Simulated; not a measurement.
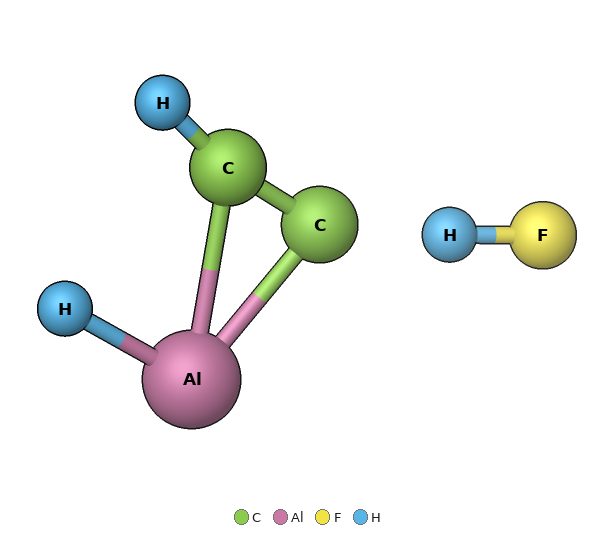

Charge −1, singlet. The computed structure is the end point of a PBE-D4/def2-SVPD optimisation. No frequency run is at hand to confirm it as a minimum. Level of theory: RKS PBE-D4/def2-SVPD.

What does the calculation give?

The species is C₂H₃AlF⁻.
- dispersion correction: −12.8 kJ/mol

Time and hardware: the run behind this (7 atoms in its input) took 28 s of wall time on 2 threads of Arm Neoverse V2. The host was shared, so the time is rough. The program was a development build.
